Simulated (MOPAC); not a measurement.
## Property calculation of CH₆ClN₂Ta (part 1 of 2)

System: CH₆ClN₂Ta, multiplicity 3.
Method: PM6-DH2X, unrestricted, dispersion DH2X, COSMO solvent (MOPAC 23.2.5).

The geometry is that of the parent species in another charge or spin state. The geometry: force field.

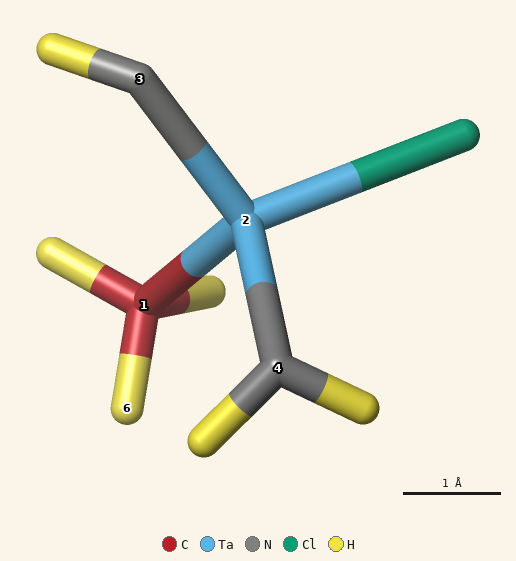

The input geometry (stick view, seen at a tilt; atoms are numbered from 1 in the order of the input). Sticks mark near contacts.

## Input file (ch6cln2ta.mop)
```
PM6-DH2X TRIPLET DISP DENSITY UHF EPS=80 NSPA=252 RSOLV=1.3 PRTINT 1SCF AUX(PRECISION=9) THREADS=1
properties of CH6ClN2Ta

C    0.000000  1    0.000000  1    0.000000  1     0   0   0
Ta   2.210040  1    0.000000  1    0.000000  1     1   0   0
N    1.963514  1  108.356090  1    0.000000  1     2   1   0
N    2.219980  1  110.561634  1  120.043476  1     2   1   3
Cl   2.515088  1  110.453648  1  239.091432  1     2   1   3
H    1.094405  1  113.398803  1  236.573131  1     1   2   3
H    1.106458  1  111.225687  1    2.016704  1     1   2   3
H    1.174604  1  108.276184  1  119.060241  1     1   2   3
H    1.037538  1  124.147139  1  357.065021  1     3   2   1
H    0.996430  1  105.990435  1   89.782238  1     4   2   1
H    1.111399  1  101.652138  1  339.282558  1     4   2   1
```

## File mol.xyz
```
11
properties of CH6ClN2Ta
C     -1.544800     0.408100    -0.106100
Ta     0.633900     0.256800     0.232500
N      0.938100    -0.150800     2.129000
N      1.508000    -1.352700    -1.022000
Cl     1.771800     2.411700    -0.389800
H     -1.912900    -0.273700    -0.879000
H     -2.107300     0.269000     0.836500
H     -1.783900     1.493200    -0.487000
H      0.183300    -0.225900     2.836900
H      1.766000    -0.920800    -1.882100
H      0.613200    -1.971800    -1.248400
```

Hardware: 1 thread of Arm Neoverse N1, 98 GiB of memory available, shared host.

Launched with:
```bash
obabel mol.xyz -omopin -xk "PM6-DH2X TRIPLET DISP DENSITY UHF EPS=80 NSPA=252 RSOLV=1.3 PRTINT 1SCF AUX(PRECISION=9) THREADS=1" -O ch6cln2ta.mop
mopac ch6cln2ta.mop
```

## Output
```
MOPAC v23.2.5
PM6-DH2X CALCULATION RESULTS

 *  PM6-DH2X   - CORRECT DISPERSION, HALOGEN AND HYDROGEN BOND TERMS USING PM6-DH2X
 *  TRIPLET    - SPIN STATE DEFINED AS A TRIPLET
 *  UHF        - UNRESTRICTED HARTREE-FOCK CALCULATION
 *  EPS=80     - USE COSMO IMPLICIT SOLVATION MODEL
 *  RSOLV=  1.300
 *  NSPA=  252
 *  1SCF       - DO 1 SCF AND THEN STOP
 *  THREADS=1  - MULTI-THREADING NOT USED
 *  PRTINT     - INTERATOMIC DISTANCES TO BE PRINTED
 *  AUX        - OUTPUT AUXILIARY INFORMATION
 *  DENSITY    - FINAL DENSITY MATRIX TO BE PRINTED
 *  DISP       - PRINT DISPERSION AND HYDROGEN BOND ENERGIES
PM6-DH2X TRIPLET DISP DENSITY UHF EPS=80 NSPA=252 RSOLV=1.3 PRTINT 1SCF AUX(PRECISION=9) THREADS=1
 properties of CH6ClN2Ta

  ATOM    CHEMICAL      BOND LENGTH      BOND ANGLE     TWIST ANGLE
 NUMBER    SYMBOL       (ANGSTROMS)      (DEGREES)       (DEGREES)
   (I)                     NA:I           NB:NA:I       NC:NB:NA:I       NA    NB    NC
     1       C          0.00000000  *    0.0000000  *    0.0000000  *     0     0     0
     2      Ta          2.21004000  *    0.0000000  *    0.0000000  *     1     0     0
     3       N          1.96351400  *  108.3560900  *    0.0000000  *     2     1     0
     4       N          2.21998000  *  110.5616340  *  120.0434760  *     2     1     3
     5      Cl          2.51508800  *  110.4536480  * -120.9085680  *     2     1     3
     6       H          1.09440500  *  113.3988030  * -123.4268690  *     1     2     3
     7       H          1.10645800  *  111.2256870  *    2.0167040  *     1     2     3
     8       H          1.17460400  *  108.2761840  *  119.0602410  *     1     2     3
     9       H          1.03753800  *  124.1471390  *   -2.9349790  *     3     2     1
    10       H          0.99643000  *  105.9904350  *   89.7822380  *     4     2     1
    11       H          1.11139900  *  101.6521380  *  -20.7174420  *     4     2     1

          CARTESIAN COORDINATES

    NO.       ATOM           X           Y           Z

     1         C          0.0000      0.0000      0.0000
     2        Ta          2.2100      0.0000      0.0000
     3         N          2.8284      1.8636      0.0000
     4         N          2.9897     -1.0406      1.7993
     5        Cl          3.0889     -1.2105     -2.0219
     6         H         -0.4346     -0.5533      0.8383
     7         H         -0.4006      1.0308     -0.0363
     8         H         -0.3684     -0.5418     -0.9749
     9         H          2.1979      2.6864     -0.0440
    10         H          3.0827     -1.9991      1.5433
    11         H          2.1153     -0.9916      2.4835

           Empirical Formula: C H6 N2 Ta Cl  =    11 atoms

      MOLECULAR POINT GROUP   :   C1

 TRIPLET STATE CALCULATION

          UHF CALCULATION, NO. OF ALPHA ELECTRONS =   17
                           NO. OF BETA  ELECTRONS =   15

            INTERATOMIC DISTANCES

                  C  1      Ta  2       N  3       N  4      Cl  5       H  6
 ------------------------------------------------------------------------------
     C    1   0.000000
    Ta    2   2.210040   0.000000
     N    3   3.387157   1.963514   0.000000
     N    4   3.641274   2.219980   3.420256   0.000000
    Cl    5   3.885194   2.515088   3.688606   3.826222   0.000000
     H    6   1.094405   2.828967   4.146247   3.589881   4.585597   0.000000
     H    7   1.106458   2.806981   3.334854   4.376566   4.598086   1.809766
     H    8   1.174604   2.809292   4.117703   4.384287   3.673703   1.814453
     H    9   3.471244   2.686808   1.037538   4.232684   4.460029   4.266644
     H   10   3.985166   2.672064   4.167402   0.996430   3.651376   3.867719
     H   11   3.409654   2.675846   3.850770   1.111399   4.614609   3.066135

                  H  7       H  8       H  9       H 10       H 11
 ------------------------------------------------------------------
     H    7   0.000000
     H    8   1.831640   0.000000
     H    9   3.081132   4.227705   0.000000
     H   10   4.879432   4.513922   5.025612   0.000000
     H   11   4.095011   4.281593   4.463480   1.683782   0.000000

          *********************************************
          *                                           *
          *                 WARNING                   *
          *                                           *
          *********************************************

          Dispersion parameters missing for Tantalum

          *********************************************
          *                                           *
          *              END OF WARNING               *
          *                                           *
          *********************************************

 -------------------------------------------------------------------------------
 PM6-DH2X TRIPLET DISP DENSITY UHF EPS=80 NSPA=252 RSOLV=1.3 PRTINT 1SCF AUX(PRECISION=9) THREADS=1
 properties of CH6ClN2Ta

     1SCF WAS SPECIFIED, SO BFGS WAS NOT USED
     SCF FIELD WAS ACHIEVED

                              PM6-DH2X CALCULATION

          FINAL HEAT OF FORMATION =         36.48571 KCAL/MOL =     152.65620 KJ/MOL

          TOTAL ENERGY            =     -21829.26167 KCAL/MOL = ELECTRONIC ENERGY + CORE-CORE REPULSION + SOLVATION ENERGY
          ENERGY OF ATOMS         =      21867.02481 KCAL/MOL
                              SUM =         37.76314 KCAL/MOL
          DISPERSION ENERGY       =         -1.27743 KCAL/MOL
                              SUM =         36.48571 KCAL/MOL = FINAL HEAT OF FORMATION

          VAN DER WAALS AREA      =        151.72 SQUARE ANGSTROMS

          TOTAL ENERGY            =       -946.60638 EV
          ELECTRONIC ENERGY       =       -737.22316 EV
          CORE-CORE REPULSION     =       -209.38322 EV

          DIELECTRIC ENERGY       =         -0.92638 EV
          COSMO AREA              =        151.72 SQUARE ANGSTROMS
          COSMO VOLUME            =        146.45 CUBIC ANGSTROMS

          IONIZATION POTENTIAL    =          6.515865 EV
          ALPHA SOMO LUMO (EV)    =         -6.516  2.893
          BETA  SOMO LUMO (EV)    =         -8.241 -0.710
          NO. OF ALPHA ELECTRONS  =         17
          NO. OF BETA  ELECTRONS  =         15
          MOLECULAR WEIGHT        =        262.4727         POINT GROUP:  C1

          MOLECULAR DIMENSIONS (Angstroms)

            Atom       Atom       Distance
            H    10    H     9     5.02561
           Cl     5    H     6     4.57373
            H     8    N     4     3.85637

          SCF CALCULATIONS        =          2

          WALL-CLOCK TIME         =      0.082 SECONDS
          COMPUTATION TIME        =      0.080 SECONDS

  ATOM    CHEMICAL      BOND LENGTH      BOND ANGLE     TWIST ANGLE
 NUMBER    SYMBOL       (ANGSTROMS)      (DEGREES)       (DEGREES)
   (I)                     NA:I           NB:NA:I       NC:NB:NA:I       NA    NB    NC
     1       C          0.00000000  *    0.0000000  *    0.0000000  *     0     0     0
     2      Ta          2.21004000  *    0.0000000  *    0.0000000  *     1     0     0
     3       N          1.96351400  *  108.3560900  *    0.0000000  *     2     1     0
     4       N          2.21998000  *  110.5616340  *  120.0434760  *     2     1     3
     5      Cl          2.51508800  *  110.4536480  * -120.9085680  *     2     1     3
     6       H          1.09440500  *  113.3988030  * -123.4268690  *     1     2     3
     7       H          1.10645800  *  111.2256870  *    2.0167040  *     1     2     3
     8       H          1.17460400  *  108.2761840  *  119.0602410  *     1     2     3
     9       H          1.03753800  *  124.1471390  *   -2.9349790  *     3     2     1
    10       H          0.99643000  *  105.9904350  *   89.7822380  *     4     2     1
    11       H          1.11139900  *  101.6521380  *  -20.7174420  *     4     2     1

                             CARTESIAN COORDINATES

   1    C        0.000000000     0.000000000     0.000000000
   2   Ta        2.210040000     0.000000000     0.000000000
   3    N        2.828393266     1.863605770     0.000000000
   4    N        2.989729769    -1.040643604     1.799293181
   5   Cl        3.088936253    -1.210475048    -2.021870219
   6    H       -0.434619654    -0.553298407     0.838265431
   7    H       -0.400584838     1.030758803    -0.036295767
   8    H       -0.368353211    -0.541758818    -0.974939922
   9    H        2.197895555     2.686420898    -0.043965932
  10    H        3.082727282    -1.999131162     1.543313086
  11    H        2.115315998    -0.991557998     2.483543791

            INTERATOMIC DISTANCES

                  C  1      Ta  2       N  3       N  4      Cl  5       H  6
 ------------------------------------------------------------------------------
     C    1   0.000000
    Ta    2   2.210040   0.000000
     N    3   3.387157   1.963514   0.000000
     N    4   3.641274   2.219980   3.420256   0.000000
    Cl    5   3.885194   2.515088   3.688606   3.826222   0.000000
     H    6   1.094405   2.828967   4.146247   3.589881   4.585597   0.000000
     H    7   1.106458   2.806981   3.334854   4.376566   4.598086   1.809766
     H    8   1.174604   2.809292   4.117703   4.384287   3.673703   1.814453
     H    9   3.471244   2.686808   1.037538   4.232684   4.460029   4.266644
     H   10   3.985166   2.672064   4.167402   0.996430   3.651376   3.867719
     H   11   3.409654   2.675846   3.850770   1.111399   4.614609   3.066135

                  H  7       H  8       H  9       H 10       H 11
 ------------------------------------------------------------------
     H    7   0.000000
     H    8   1.831640   0.000000
     H    9   3.081132   4.227705   0.000000
     H   10   4.879432   4.513922   5.025612   0.000000
     H   11   4.095011   4.281593   4.463480   1.683782   0.000000

           Empirical Formula: C H6 N2 Ta Cl  =    11 atoms

      MOLECULAR POINT GROUP   :   C1

          ALPHA EIGENVALUES
 -28.96982 -26.65738 -25.86462 -22.78517 -16.17386 -14.52649 -13.52284 -12.66331
 -12.58612 -11.89097 -11.78564 -11.01245 -10.78925 -10.36848  -9.63360  -9.48854
  -6.51586   2.89316   3.08936   3.81407   3.92740   5.28433   5.48084   6.36872
   6.76384   6.82371   7.34293   7.52231  45.66149  46.16933  46.35587  95.86119
  95.86712  95.99953  96.04858  96.06827

           BETA EIGENVALUES
 -27.46544 -25.68136 -24.65589 -22.61136 -15.66581 -14.01121 -13.19804 -12.16308
 -11.74423 -11.15039 -10.67364 -10.46658  -9.10296  -9.01226  -8.24086  -0.70978
   0.52127   2.82878   3.45772   4.52259   4.69723   5.61388   5.90832   6.44725
   6.93012   7.14509   7.55898   7.77787  45.44887  45.82553  46.11658  95.86757
  95.87005  96.05266  96.10449  96.14527

              NET ATOMIC CHARGES AND DIPOLE CONTRIBUTIONS
```
